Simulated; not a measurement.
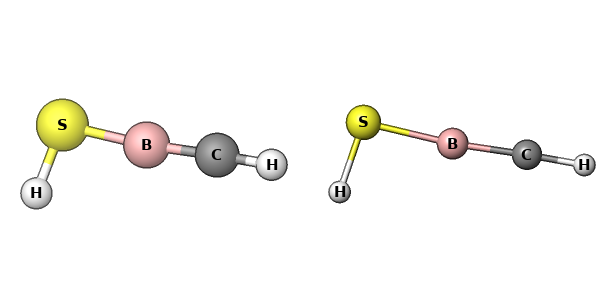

Two views of one molecule.

The species has charge +1 and is a spin singlet. The geometry was computed by an optimisation with PBE0-D4/def2-TZVP. No frequency run is at hand to confirm it as a minimum.

Count the atoms of each element.

CH₂BS⁺, 5 atoms: 1 carbon, 2 hydrogen, 1 boron and 1 sulfur.

Count the bonded pairs by element.

1 C–B, 1 S–H, 1 B–S, 1 C–H. Sticks follow a distance rule.

Time and hardware: the PBE0-D4/def2-TZVP run behind this (5 atoms in its input) needed 17 s of wall time on 2 threads of Intel Xeon. The host was shared, and the program was a development build.
